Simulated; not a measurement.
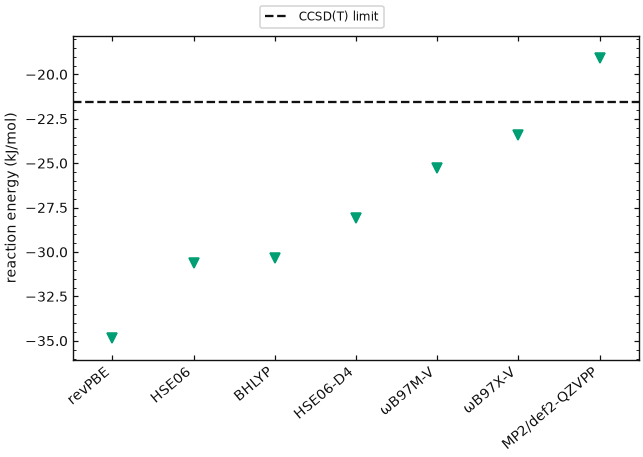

Electronic reaction energy of C₂H₇NS₂ (NC(S)CS) + BNH₄ (BN) → CH₇BN₂S (NBC(N)S) + CH₄S (CS) (SMILES in brackets) at several levels (functionals in def2-TZVPP unless a basis is named), isolated molecules at PBE0-D4 triple-zeta geometries, minima by their frequencies, no zero-point or thermal terms. The line is frozen-core CCSD(T) at the basis limit (MP2 extrapolated from triple and quadruple zeta, plus CCSD(T) less MP2 in a smaller set). No dispersion term is added to revPBE, HSE06 and BHLYP. The distance of MP2/def2-QZVPP to the limit includes basis error.

What do zero-point energy and temperature add?

Zero-point change 1.1 kJ/mol; at 298.15 K and 1 bar the CCSD(T) limit plus thermal terms gives an enthalpy of reaction of −19.5 and a free energy of −25.2 kJ/mol (harmonic PBE0-D4 modes, ideal gas).

Which level comes closest to the line (CCSD(T) limit), and which misses most?

Closest ωB97X-V (−23.4 kJ/mol), against −21.5 kJ/mol; farthest revPBE (−34.8 kJ/mol).

Note: one conformer of each flexible molecule.
